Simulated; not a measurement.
## SnS2/SnS2/SnS2 (1T multilayer): band gap by G0W0 on PBE

How far does one-shot GW move the PBE gap of SnS2/SnS2/SnS2 (1T multilayer)?

Program: an electronic-structure code. Level of theory: PBE, then G0W0 on it, plane waves, PAW. Results are calculated unless marked as measured.

## Step 1: Set-up

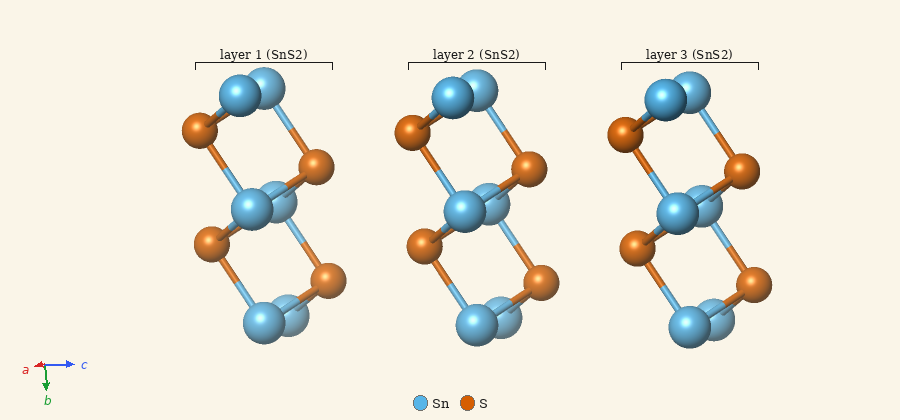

The cell as given, from the side, with the c axis across the page (tin blue, sulfur orange). 1×2×1 cells are drawn. Some periodic images of atoms are drawn too.

The cell holds 9 atoms: 3 Sn and 6 S. Cell: a = 3.700 Å, b = 3.700 Å, c = 56.600 Å, α = 90.0°, β = 90.0°, γ = 120.0°. Regions: layer 1 (SnS2), 3 atoms (1 Sn and 2 S); layer 2 (SnS2), 3 atoms (1 Sn and 2 S); layer 3 (SnS2), 3 atoms (1 Sn and 2 S). Vacuum lies along c.

The start is a generated structure, not a measured one. At the settings of the band run the largest force is still 0.09 eV/Å. The Coulomb interaction is cut off across the vacuum.

## Step 2: Relaxing the structure

Gaps follow bond lengths, so the structure is brought to rest first.

This step: DFT, PBE-D3(BJ), plane waves, PAW; PAW set soft_1.

File input.yaml:

```yaml
crystal:
  lattice:
    - [3.7, 0.0, 0.0]
    - [-1.85, 3.204293994, 0.0]
    - [0.0, 0.0, 56.6]
  atoms:
    - { symbol: Sn, position: [0.0, 0.0, 0.3957597173] }
    - { symbol: S, position: [0.3333333333, 0.6666666667, 0.4213780919] }
    - { symbol: S, position: [0.6666666667, 0.3333333333, 0.3701413428] }
    - { symbol: Sn, position: [0.0, 0.0, 0.5] }
    - { symbol: S, position: [0.3333333333, 0.6666666667, 0.5256183745] }
    - { symbol: S, position: [0.6666666667, 0.3333333333, 0.4743816255] }
    - { symbol: Sn, position: [0.0, 0.0, 0.6042402827] }
    - { symbol: S, position: [0.3333333333, 0.6666666667, 0.6298586572] }
    - { symbol: S, position: [0.6666666667, 0.3333333333, 0.5786219081] }
  periodic: [true, true, false]
kpoints:
  mp_grid: { grid: [6, 6, 1] }
hamiltonian:
  xc: pbe
  dispersion: d3bj
  pseudopotentials: { kind: paw, paw: { folder: soft_1 } }
scf:
  occupations: { method: fermi_dirac, width: 0.02 }
relax:
  f_tol: 0.01
  max_steps: 100
  cell: {}
```

Launch:

```bash
dft run input.yaml --threads 3 --pin off --max-ram 92160MiB --backend cuda --events-out ev --progress --plain --runs-dir out --devices 1 --max-vram 13GiB
```

Numbers of over 12 decimals in the logs are rounded to 6 here.

Log:

```text
GPUs: using 1 of 1 available (devices: 1).
Engine: dft, x86_64-unknown-linux-gnu
Pseudopotentials: kind: paw
Pseudopotential: Sn, paw, valence charge 14, recommended cutoff 420 eV (normal), soft_1/Sn.paw
Pseudopotential: S, paw, valence charge 6, recommended cutoff 420 eV (normal), soft_1/S.paw
Functional definition: PBE
  parameter kappa = 0.804
  parameter beta = 0.066725
  exchange = pbe_x(kappa = kappa, mu = beta*pi^2/3)
  correlation = pbe_c(beta = beta)
device memory: the entry about to start is reckoned to put 4.9 GiB on a device that reports 43.1 GiB free (of which the cap on the GPU budget leaves the run 13.0 GiB)
GPU FFT provider: cuFFT
GPU libraries: cuBLAS 13.8.2, cuFFT 12.4.0, cuSOLVER 12.3.4
Crystal: 9 atoms, lattice volume = 671.043 Å³
Basis set: ecut = 420 eV, 13125 PW (Γ), exchange–correlation on 50×50×768 points (8 copies of the dense FFT grid, shifted against one another)
Bands: 48, of which v1, the nominal top of the filled ones, is band 39 counted from 1 (38 counted from 0)
Symmetry: 12 space group operations
Space group: P-3m1 (ITA 164), of the structure as read, at distance tolerance 8.8e-5 Å
k-points: 7 of 36
Non-local potential: Sn, projectors of the file, l = 0: 2, l = 1: 2, l = 2: 2, l = 3: 1
Non-local potential: S, projectors of the file, l = 0: 2, l = 1: 2, l = 2: 1
PAW form: soft (Blöchl's): semilocal exchange-correlation on the pseudo side does not see the compensation charge
PAW one-centre angular grid: Sn, 590 points (default); XC on 64 Gauss nodes
PAW one-centre angular grid: S, 110 points (default); XC on 64 Gauss nodes
Initial density: superposition of atomic densities (neutral atoms: chi_scale 0, normalization atom)
Initial wavefunctions: pseudopotential atomic-orbital guess
GPU buffer pool allocated for 240000 grid points (all kernels)
GPU transforms: local potential and band sums: pruned to the plane-wave sphere, on 25×25×384
Functional: x = pbe(κ = 0.804, μ = 0.219515), c = pbe(β = 0.066725)
SCF iter   1: F=—  HF=-23492.717749 eV  |F-HF|=—  |Δ(HF+E_count)|=         —  Δρ=2.26e-2  dr2=5.45e0  ethr=3.10e-3  ⟨swp⟩=18.0  Hψ=2601  notcnv=0
preconditioner: auto → Resta (q_TF=auto, 1.906 Å⁻¹)  ε∞=1.7  [insulator: Δε(μ)=2.095 eV  Ē_g=15.134 eV  σ=0.020 eV  W_gap=1.00  n_scr=34 (ndim 8)  ℏωp=12.7 eV  f_vac=0.675  D(μ)=0.00/eV (n_scr^D=0)  ε∞_Penn≈1.7  vacuum switching on, ρ_ref=1.7e-2 e/Å³]
SCF iter   2: F=—  HF=-23491.191277 eV  |F-HF|=—  |Δ(HF+E_count)|=    1.53e0  Δρ=9.35e-3  dr2=4.78e-1  ethr=3.10e-3  ⟨swp⟩=5.0  Hψ=919  notcnv=0  defer=22
SCF iter   3: F=—  HF=-23491.131303 eV  |F-HF|=—  |Δ(HF+E_count)|=   6.00e-2  Δρ=4.48e-3  dr2=8.67e-2  ethr=6.13e-4  ⟨swp⟩=4.1  Hψ=649  notcnv=0  defer=22
SCF iter   4: F=—  HF=-23491.135982 eV  |F-HF|=—  |Δ(HF+E_count)|=   4.68e-3  Δρ=9.30e-4  dr2=5.47e-3  ethr=1.11e-4  ⟨swp⟩=3.7  Hψ=715  notcnv=0  defer=22
SCF iter   5: F=—  HF=-23491.137320 eV  |F-HF|=—  |Δ(HF+E_count)|=   1.34e-3  Δρ=3.42e-4  dr2=6.60e-3  ethr=7.01e-6  ⟨swp⟩=4.0  Hψ=784  notcnv=0  defer=22
SCF iter   6: F=—  HF=-23491.136894 eV  |F-HF|=—  |Δ(HF+E_count)|=   4.26e-4  Δρ=1.89e-4  dr2=1.92e-3  ethr=7.01e-6  ⟨swp⟩=3.4  Hψ=506  notcnv=0  defer=22
SCF iter   7: F=—  HF=-23491.136629 eV  |F-HF|=—  |Δ(HF+E_count)|=   2.65e-4  Δρ=6.45e-5  dr2=1.68e-4  ethr=2.47e-6  ⟨swp⟩=2.3  Hψ=408  notcnv=0  defer=22
SCF iter   8: F=—  HF=-23491.136660 eV  |F-HF|=—  |Δ(HF+E_count)|=   3.09e-5  Δρ=1.99e-5  dr2=7.58e-6  ethr=2.15e-7  ⟨swp⟩=3.0  Hψ=517  notcnv=0  defer=22
SCF iter   9: F=—  HF=-23491.136942 eV  |F-HF|=—  |Δ(HF+E_count)|=   2.82e-4  Δρ=7.73e-6  dr2=3.71e-7  ethr=9.72e-9  ⟨swp⟩=3.4  Hψ=724  notcnv=0  defer=22
SCF iter  10: F=-23491.136942 eV  HF=-23491.136942 eV  |F-HF|=1.20e-8  |Δ(HF+E_count)|=   6.33e-9  Δρ=2.07e-6  dr2=3.13e-8  ethr=1.28e-10  ⟨swp⟩=7.6  Hψ=1763  notcnv=0
SCF 1 converged in 10 iterations: F = -23491.136942 eV  dr2 = 3.13e-8
  greatest PAW one-centre occupation: 0.993 electrons in one spin orbital (limit 2), on the Sn atom at site 6 (counted from 0), in its partial waves of l = 2
relax step   1: F+E_penalty+E_count = -23491.13694166 eV  Δ(F+E_penalty+E_count) = +0.000e0 eV  max|allowed force component| = 2.328e-1 eV/Å  Δτ_max = 0.0000 Å  P = -1.238 N/m  Ω = 671.043 Å³  fix = [c, alpha, beta]  reactions: c +0.000 N/m  (10 SCF iters, dr2 threshold 1.00e-7 eV, accepted)
[...]
relax step   2: F+E_penalty+E_count = -23491.06495672 eV  Δ(F+E_penalty+E_count) = +7.198e-2 eV  max|allowed force component| = 5.602e-1 eV/Å  Δτ_max = 0.1909 Å  P = +0.863 N/m  Ω = 645.459 Å³  energy of the carried Pulay correction = +6.321e-4 eV  fix = [c, alpha, beta]  (8 SCF iters, dr2 threshold 9.00e-7 eV, rejected (line search))
[...]
relax step   3: F+E_penalty+E_count = -23491.16908690 eV  Δ(F+E_penalty+E_count) = -3.215e-2 eV  max|allowed force component| = 9.442e-3 eV/Å  Δτ_max = 0.0931 Å  P = -0.378 N/m  Ω = 661.594 Å³  energy of the carried Pulay correction = +2.306e-4 eV  fix = [c, alpha, beta]  reactions: c -0.000 N/m  (11 SCF iters, accepted)
[...]
relax step   4: F+E_penalty+E_count = -23491.16968646 eV  Δ(F+E_penalty+E_count) = -5.996e-4 eV  max|allowed force component| = 2.551e-3 eV/Å  Δτ_max = 0.0170 Å  P = +0.013 N/m  Ω = 660.000 Å³  energy of the carried Pulay correction = +2.698e-4 eV  fix = [c, alpha, beta]  reactions: c +0.000 N/m  (8 SCF iters, dr2 threshold 5.86e-8 eV, accepted)
[...]
relax step   5: F+E_penalty+E_count = -23491.16942881 eV  Δ(F+E_penalty+E_count) = +2.577e-4 eV  max|allowed force component| = 2.529e-3 eV/Å  Δτ_max = 0.0000 Å  P = +0.011 N/m  Ω = 660.000 Å³  fix = [c, alpha, beta]  reactions: c +0.000 N/m  stress off target by 1.14e-2 N/m on what of the cell is left free  SCF on the basis re-selected at this cell (its energy is not comparable with the rows above)  (8 SCF iters)
basis re-selected at this cell: Δ(F+E_penalty+E_count) = +2.577e-4 eV, ΔP = -0.001 N/m vs the last step (what re-selecting the basis moved, of the pressure what is left beyond the Pulay correction that the steps carried, after the strain that the cell walked since its last selection, with what the two solves' SCF thresholds leave and, on support functions, any second-order correction that the steps lacked; it is no m [...]
SCF converged after 8 iterations
Free energy (F): -23491.169429 eV
Harris-Foulkes:  -23491.169429 eV  (|F-HF|=1.53e-10)
Internal energy: -23491.169429 eV  (E = F + TS)
E sigma→0 (E₀):  -23491.169429 eV
Fermi energy:    -5.956610 eV
--- Per-component energies (eV) ---
  E_band       = -1378.427989
  E_kinetic    = 1137.011176
  E_local      = -407175.733686  (includes V_loc(G=0)·N_el)
  E_nonlocal   = 643.193883
  E_hartree    = 202894.428096
  E_xc         = -907.040216
  E_vxc        = -732.332207  (∫ρ·V_xc dr)
  E_paw        = -16767.319257  (= ΣΔE_a)
  E_vpaw       = -1039.424340  (= ΣTr[D̂ρ^β])
  E_aug_tail   = 0.000883  (compensation charges beyond the density's cutoff)
  E_ewald      = 196686.933697
  E_disp       = -2.644005  (pairwise vdW)
  E_smearing   = -0.000000  (= −TS)
  E_closure    = -0.000000  (closes the sum)
  Σ components = -23491.169429   (vs F -23491.169429, Δ=0.00e0)
--- Forces (eV/Å), atoms counted from 1 ---
  atom   1  Sn    -0.00000000     0.00000000     0.00139678
  atom   2  S      0.00000000     0.00000000     0.00252878
  atom   3  S     -0.00000000    -0.00000000    -0.00042340
  atom   4  Sn     0.00000000     0.00000000     0.00000000
  atom   5  S      0.00000000     0.00000000     0.00219818
  atom   6  S      0.00000000    -0.00000000    -0.00219818
  atom   7  Sn     0.00000000    -0.00000000    -0.00139678
  atom   8  S      0.00000000     0.00000000     0.00042340
  atom   9  S     -0.00000000    -0.00000000    -0.00252878
  max |Σ_I F_I| component: 3.70e-17 eV/Å
--- 2D stress c σ (N/m, compression-positive) ---
        0.011425      -0.000000       0.000000
       -0.000000       0.011425       0.000000
        0.000000       0.000000       0.000000
  P = ½ c Tr σ = 0.0114 N/m
--- Band table (eV; the first three rows and the last of 7) ---
  k-point 0: bands = [... 35 lower, -6.8877, -6.8737, -6.8488, -6.8488, -4.6454, -4.1977, -3.7553, -2.9806, ... 5 higher]
  k-point 1: bands = [... 35 lower, -6.9064, -6.8005, -6.7553, -6.7289, -3.9844, -3.8454, -3.7109, -2.1712, ... 5 higher]
  k-point 2: bands = [... 35 lower, -7.1022, -6.9814, -6.9558, -6.8425, -4.8885, -4.6571, -4.4923, -1.9342, ... 5 higher]
  k-point 6: bands = [... 35 lower, -7.4330, -7.4330, -7.0433, -7.0433, -4.5343, -4.1430, -3.7569, -1.1106, ... 5 higher]
--- Relaxed structure (4 steps of the walk, 3 accepted, 1 SCFs on fresh bases) ---
  F+E_penalty+E_count = -23491.16942881 eV   max|allowed force component| = 2.529e-3 eV/Å   (the final SCF, on the basis selected at the relaxed cell)
  cell:  # Å, volume = 660.0002 Å³
    - [3.669429, 0.0, 0]
    - [-1.834715, 3.177819, 0]
    - [0, 0, 56.6]
  atoms:
    - { symbol: Sn, position: [0, 0, 0.397197] }
    - { symbol: S, position: [0.333333, 0.666667, 0.423325] }
    - { symbol: S, position: [0.666667, 0.333333, 0.371025] }
    - { symbol: Sn, position: [0, 0, 0.5] }
    - { symbol: S, position: [0.333333, 0.666667, 0.526113] }
    - { symbol: S, position: [0.666667, 0.333333, 0.473887] }
    - { symbol: Sn, position: [0, 0, 0.602803] }
    - { symbol: S, position: [0.333333, 0.666667, 0.628975] }
    - { symbol: S, position: [0.666667, 0.333333, 0.576675] }
```

Wall time 16 s (1 × NVIDIA H100 80GB HBM3 (shared by 6 runs) with 3 threads of AMD EPYC 7R13 (Zen 3), shared host); peak memory 1.1 GiB.

The steps of the relaxation:

```
step  energy less that of the first step (eV)  largest force component (eV/Å)  volume (Å³)
   1                                   0.0000                          0.2328       671.04
   2                                   0.0720                          0.5602       645.46
   3                                  -0.0321                          0.0094       661.59
   4                                  -0.0327                          0.0026       660.00
  5*                                  -0.0325                          0.0025       660.00
```

Relaxation steps marked * repeat the geometry before them on a plane-wave basis chosen anew for their cell, so energy and pressure can jump there. Relaxation step 2 was tried and not accepted.

The run keeps the 12 symmetry operations that it works with, so distortions that break them were not tested.

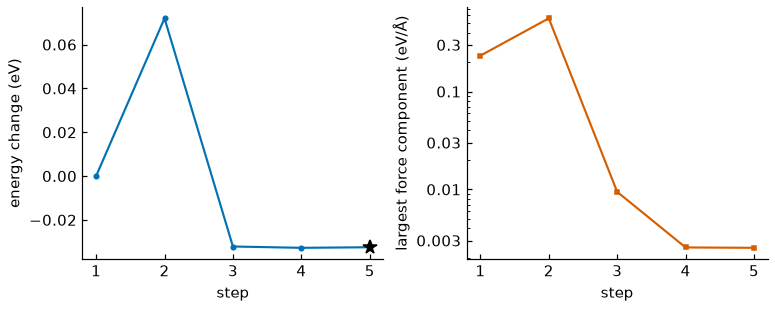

Energy and largest force along the relaxation. Stars mark steps on a basis chosen anew.

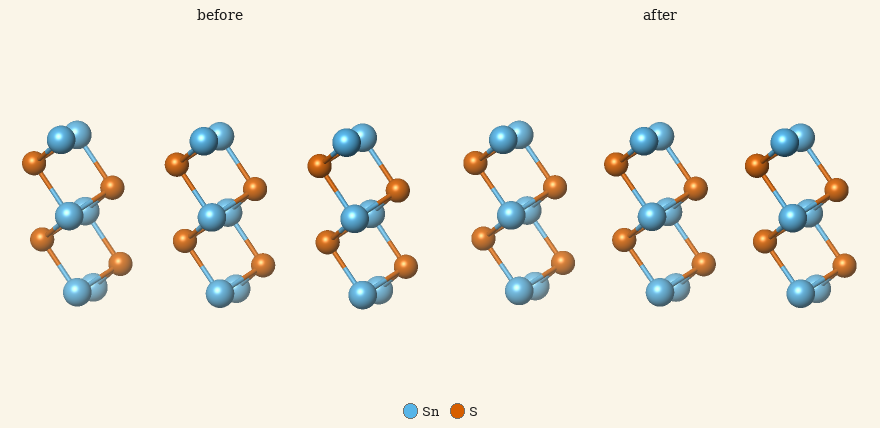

Before and after, at one scale.

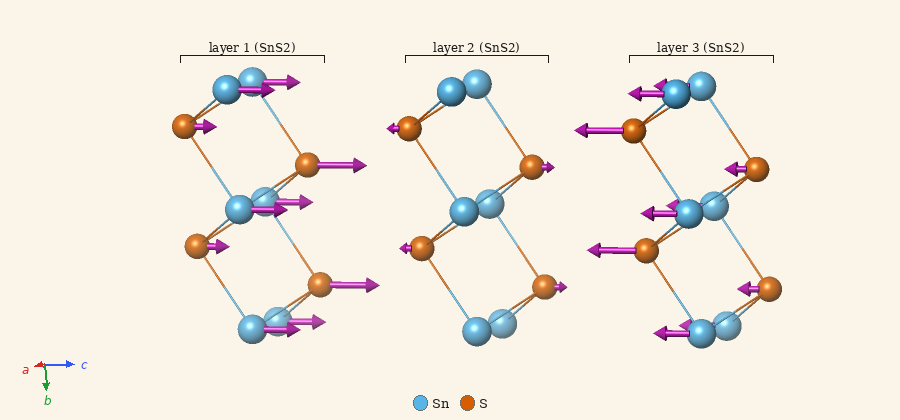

Displacements in the relaxation, exaggerated, measured against the changing cell; the longest in the cell stands for 0.11 Å. 1×2×1 cells are drawn. Some periodic images of atoms are drawn too.

```
cell as run  before  after  change
      a (Å)   3.700  3.669  -0.8 %
      b (Å)   3.700  3.669  -0.8 %
```

The atoms that moved most (Å, along periodic axes as changes of fractional coordinates times the final cell, across vacuum about the mean position):

```
atom     dx     dy      dz  length
  S2  0.000  0.000   0.110   0.110
  S9  0.000  0.000  -0.110   0.110
 Sn1  0.000  0.000   0.081   0.081
 Sn7  0.000  0.000  -0.081   0.081
  S3  0.000  0.000   0.050   0.050
  S8  0.000  0.000  -0.050   0.050
  S6  0.000  0.000  -0.028   0.028
  S5  0.000  0.000   0.028   0.028
```

## Step 3: Bands along the symmetry lines

Levels along a band path, at the cheap level, show where the edges lie and whether the meshes to come will hold them.

This step: DFT, PBE, plane waves, PAW; PAW set soft_1.

The cell differs from the one that the last finished run ended in (c 56.600 → 52.400 Å).

File input.yaml:

```yaml
crystal:
  lattice:
    - [3.6694290273, 0.0, 0.0]
    - [-1.8347145136, 3.177818755, 0.0]
    - [0.0, 0.0, 52.4]
  atoms:
    - { symbol: Sn, position: [0.0, 0.0, 0.3889568401] }
    - { symbol: S, position: [0.3333333333, 0.6666666667, 0.4171788905] }
    - { symbol: S, position: [0.6666666667, 0.3333333333, 0.3606875406] }
    - { symbol: Sn, position: [0.0, 0.0, 0.5] }
    - { symbol: S, position: [0.3333333333, 0.6666666667, 0.5282058993] }
    - { symbol: S, position: [0.6666666667, 0.3333333333, 0.4717941007] }
    - { symbol: Sn, position: [0.0, 0.0, 0.6110431599] }
    - { symbol: S, position: [0.3333333333, 0.6666666667, 0.6393124594] }
    - { symbol: S, position: [0.6666666667, 0.3333333333, 0.5828211095] }
  periodic: [true, true, false]
kpoints:
  mp_grid: { grid: [6, 6, 1] }
  band_path:
    path:
      - [0, 0, 0]
      - [0.5, 0, 0]
      - [0.3333333333333, 0.3333333333333, 0]
      - [0, 0, 0]
    npoints: 10
hamiltonian:
  xc: pbe
  pseudopotentials: { kind: paw, paw: { folder: soft_1 } }
scf:
  occupations: { method: fermi_dirac, width: 0.02 }
  n_extra_bands: 7
output:
  eigenvalues: true
  forces: true
  stress: true
  write_density: true
  write_potential: true
  elf: true
  volumetric_format: npy
```

Log:

```text
[...]
GPUs: using 1 of 1 available (devices: 1).
[...]
GPU FFT provider: cuFFT
GPU libraries: cuBLAS 13.8.2, cuFFT 12.4.0, cuSOLVER 12.3.4
Crystal: 9 atoms, lattice volume = 611.025 Å³
Basis set: ecut = 420 eV, 11923 PW (Γ), exchange–correlation on 50×50×720 points (8 copies of the dense FFT grid, shifted against one another)
Bands: 46, of which v1, the nominal top of the filled ones, is band 39 counted from 1 (38 counted from 0)
Symmetry: 12 space group operations
[...]
k-points: 7 of 36
[...]
GPU buffer pool allocated for 225000 grid points (all kernels)
[...]
SCF iter   1: F=—  HF=-23490.060397 eV  |F-HF|=—  |Δ(HF+E_count)|=         —  Δρ=2.35e-2  dr2=5.34e0  ethr=3.10e-3  ⟨swp⟩=18.6  Hψ=2412  notcnv=0
[...]
SCF iter  11: F=-23488.525423 eV  HF=-23488.525423 eV  |F-HF|=2.10e-8  |Δ(HF+E_count)|=   1.81e-7  Δρ=1.26e-6  dr2=2.87e-8  ethr=1.28e-10  ⟨swp⟩=30.4  Hψ=4494  notcnv=0
SCF 1 converged in 11 iterations: F = -23488.525423 eV  dr2 = 2.87e-8
[...]
NSCF: frozen V_eff on 31 k-points
SCF converged after 11 iterations
Free energy (F): -23488.525423 eV
[...]
Internal energy: -23488.525423 eV  (E = F + TS)
E sigma→0 (E₀):  -23488.525423 eV
Fermi energy:    -5.956507 eV
[...]
--- Forces (eV/Å), atoms counted from 1 ---
  atom   1  Sn    -0.00000000     0.00000000    -0.06783327
  atom   2  S      0.00000000     0.00000000    -0.02249857
  atom   3  S      0.00000000    -0.00000000    -0.08759098
  atom   4  Sn     0.00000000     0.00000000     0.00000000
  atom   5  S     -0.00000000     0.00000000    -0.00857040
  atom   6  S      0.00000000    -0.00000000     0.00857040
  atom   7  Sn     0.00000000    -0.00000000     0.06783327
  atom   8  S     -0.00000000     0.00000000     0.08759098
  atom   9  S      0.00000000    -0.00000000     0.02249857
  max |Σ_I F_I| component: 3.12e-17 eV/Å
--- 2D stress c σ (N/m, compression-positive) ---
        3.847761      -0.000000       0.000000
       -0.000000       3.847761       0.000000
        0.000000       0.000000       0.000000
  P = ½ c Tr σ = 3.8478 N/m
--- Band table (eV; the first three rows and the last of 7) ---
  k-point 0: bands = [... 35 lower, -6.8876, -6.8736, -6.8487, -6.8487, -4.6453, -4.1976, -3.7552, -2.9804, ... 3 higher]
  k-point 1: bands = [... 35 lower, -6.9062, -6.8004, -6.7552, -6.7288, -3.9842, -3.8454, -3.7107, -2.1711, ... 3 higher]
  k-point 2: bands = [... 35 lower, -7.1021, -6.9813, -6.9558, -6.8424, -4.8884, -4.6570, -4.4921, -1.9340, ... 3 higher]
  k-point 6: bands = [... 35 lower, -7.4329, -7.4329, -7.0432, -7.0432, -4.5342, -4.1429, -3.7568, -1.1105, ... 3 higher]
```

It took 10 s on 1 × NVIDIA H100 80GB HBM3 (shared by 6 runs) with 3 threads; peak memory 1.1 GiB; 12 s of CPU time.

Numbers from this step:

| Property | Result |
| --- | --- |
| filled bands | 39 |
| gap | 1.472 eV |
| valence top at | k = (0.100, 0.100, 0.000) |
| conduction bottom at | k = (0.450, 0.000, 0.000) |
| least direct gap | 1.717 eV |
| cell height | 52.4 Å |
| thickness between outer atoms | 14.60 Å |
| ionisation potential (top face) | 6.674 eV |
| electron affinity (top face) | 5.202 eV |

The gap is indirect, with the least direct gap 0.25 eV higher.

Electronic bands along the path, in eV, zero at the top of the highest nominally filled band:

```
point  band 36  band 37  band 38  band 39  band 40  band 41  band 42  band 43
    Γ    -0.21    -0.20    -0.17    -0.17     2.03     2.48     2.92     3.69
    M    -0.59    -0.54    -0.38    -0.25     1.47     1.48     1.67     4.55
    K    -0.76    -0.76    -0.37    -0.37     2.14     2.53     2.92     5.56
    Γ    -0.21    -0.20    -0.17    -0.17     2.03     2.48     2.92     3.69
```

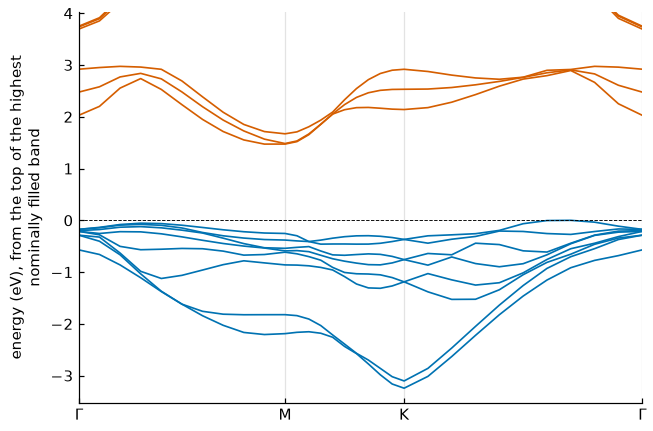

Electronic bands along the path; lines of filled and empty bands in two colours.

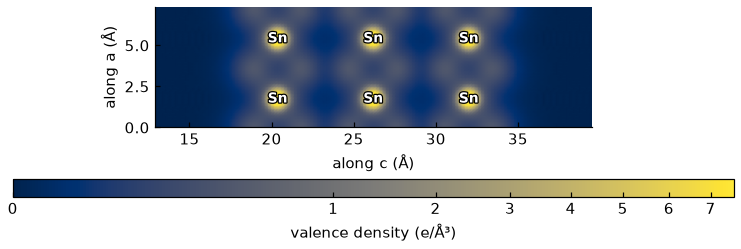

Valence density in the ca plane at fractional y = 0.000, with atoms of Sn within 0.2 Å of it. It is the smooth field of the valence electrons, not physical close to the nuclei. The map starts off the cell's origin, so that atoms lie inside it. The colour scale is stretched toward low values. The far vacuum is left out of the map.

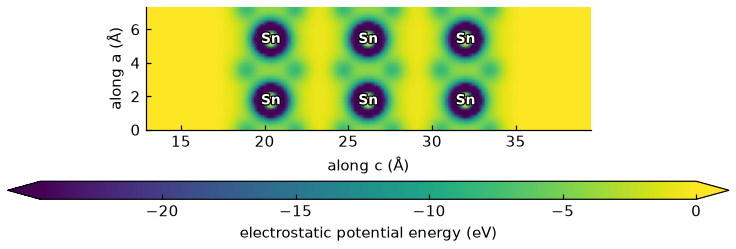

Electrostatic potential energy in the ca plane at fractional y = 0.000, with atoms of Sn within 0.2 Å of it. With pseudopotentials it is smooth inside the atoms' cores, unlike the true potential. The map starts off the cell's origin, so that atoms lie inside it. The far vacuum is left out of the map.

[end of part 1 of 2]

[Paths, hosts, dates, memory and timing lines, banners, echoed tables and standing remarks are left out of the program output.]

[Logs are printed without paths, hosts, clocks, repeated set-up lines and the standing remarks that a program may print on its own settings, such as how far it seeks lower states.]

[Runs of the session that timed out or met a known fault of the program may be left out.]

[Cells called generated may have been cut or substituted from an entry of the Crystallography Open Database or the Materials Project.]

[Hosts, paths, dates, database ids (printed as entryN), source tags and the programs' standing remarks are cut or masked in the printed files.]
